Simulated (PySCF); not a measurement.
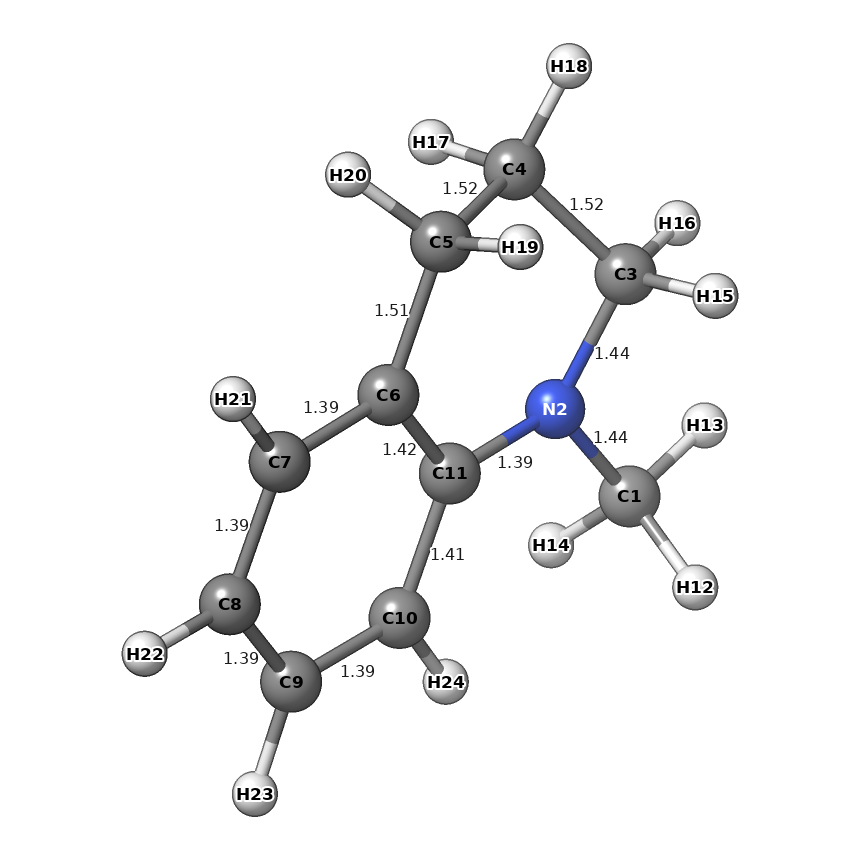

Bond lengths are marked in Å; every bond is drawn as one stick. The computed structure is the end point of a PBE0-D3(BJ)/def2-SVP optimisation. No frequency run is at hand to confirm it as a minimum.

**Which of the marked bonds are single, double, triple or aromatic?**

C1–N2 single; N2–C3 single; N2–C11 single; C3–C4 single; C4–C5 single; C5–C6 single; C6–C7 aromatic; C6–C11 aromatic; C7–C8 aromatic; C8–C9 aromatic; C9–C10 aromatic; C10–C11 aromatic.

**Write the SMILES.**

CN1CCCc2ccccc21

Run time: the PBE0-D3(BJ)/def2-SVP geometry optimisation behind this (24 atoms in its input) needed 6.8 min of wall time on one thread (processor not recorded).
